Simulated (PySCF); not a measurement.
# Run report: Te⁻, atomic calculation

System: Te⁻, configuration 1s2 2s2 2p6 3s2 3p6 3d10 4s2 4p6 4d10 5s2 5p5, multiplicity 2.
Method: unrestricted LDA, def2-TZVPPD with ECP28, scalar-relativistic core potential (PySCF).

## Summary

| quantity | value |
| --- | --- |
| outcome | converged; a filled orbital lies above zero |
| total energy (valence electrons, under a core potential) | −267.670671 hartree |
| ⟨S²⟩ | 0.752 |
| ⟨L²⟩ | 2.02 |
| SCF iterations | 7 |
| hardware | 1 CPU thread, shared host |

## Notes

The highest filled orbital (5p, 0.601 eV) lies above zero. That is common for anions, where the functional's self-interaction leaves the outer electrons unbound; only the finite basis holds them, so such levels depend on it. The driver held the occupations shell by shell, and empty p levels lie below the filled 5p.

## The input
```python
from pyscf import gto, scf, dft, mp, cc
mol = gto.M(atom="Te 0 0 0", charge=-1, spin=1, symmetry="D2h",
            basis="def2-TZVPPD",
            ecp="def2-TZVPPD")
mf = dft.UKS(mol, xc="LDA,VWN")
mf.irrep_nelec = {'Ag': (4, 4), 'B1g': (1, 1), 'B2g': (1, 1), 'B3g': (1, 1), 'B1u': (2, 2), 'B2u': (2, 2), 'B3u': (2, 1)}
mf.kernel()
```

The script is an equivalent of what the driver set up; the driver started from orbitals of its own, so the log can be shorter than this script's would be, and it computed the properties (radii, ⟨L²⟩, response) afterwards. It held the occupations shell by shell, which the script's counts by irreducible representation don't always enforce.

## Log (extracts)
```
damping factor = 0
level_shift factor = 0
DIIS = <class 'pyscf.scf.diis.CDIIS'>
diis_start_cycle = 1
diis_space = 10
diis_damp = 0
SCF conv_tol = 1e-09
SCF conv_tol_grad = None
number electrons alpha = 13  beta = 12
XC functionals = LDA,VWN
    P. A. M. Dirac.,  Math. Proc. Cambridge Philos. Soc. 26, 376 (1930)
    F. Bloch.,  Z. Phys. 57, 545 (1929)
    S. H. Vosko, L. Wilk, and M. Nusair.,  Can. J. Phys. 58, 1200 (1980)
cycle= 1 E= -267.669566145321  delta_E= -0.0148  |g|= 0.0676  |ddm|= 0.57
cycle= 2 E= -267.670315040884  delta_E= -0.000749  |g|= 0.033  |ddm|= 0.123
cycle= 3 E= -267.670648638344  delta_E= -0.000334  |g|= 0.00482  |ddm|= 0.0522
cycle= 4 E= -267.670670731958  delta_E= -2.21e-05  |g|= 0.00106  |ddm|= 0.012
cycle= 5 E= -267.67067116227  delta_E= -4.3e-07  |g|= 0.000122  |ddm|= 0.0019
cycle= 6 E= -267.670671180252  delta_E= -1.8e-08  |g|= 2.24e-05  |ddm|= 0.000387
cycle= 7 E= -267.670671180935  delta_E= -6.84e-10  |g|= 2.71e-07  |ddm|= 6.45e-05
converged SCF energy = -267.670671180935  <S^2> = 0.75189396  2S+1 = 2.0018931
```

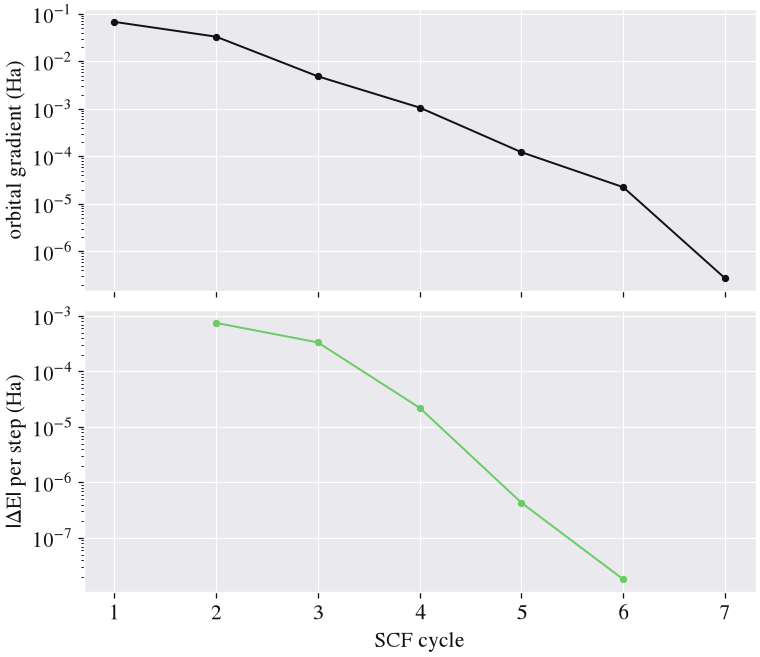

*Convergence: orbital gradient and change of the energy from step to step (the smallest changes aren't drawn) against the SCF cycle.*

The residual falls at every step. It goes from 0.068 to 2.7×10⁻⁷ in 7 steps.

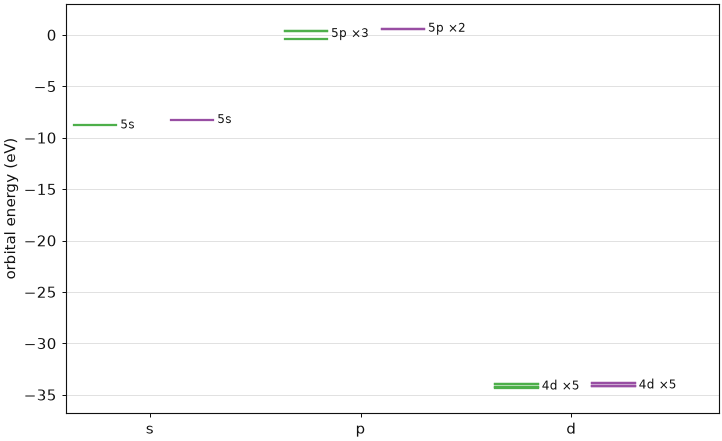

*Orbital energies of the mean field, from the top down to −34.4 eV, by angular momentum, α spin at the left of each column and β at the right; ×n counts the orbitals under one label. Empty levels that the record names by l alone aren't drawn.*

The highest filled orbital is 5p β at 0.601 eV, the lowest empty one p β at 0.502 eV. A filled level above zero isn't a property of the atom (see the remarks).
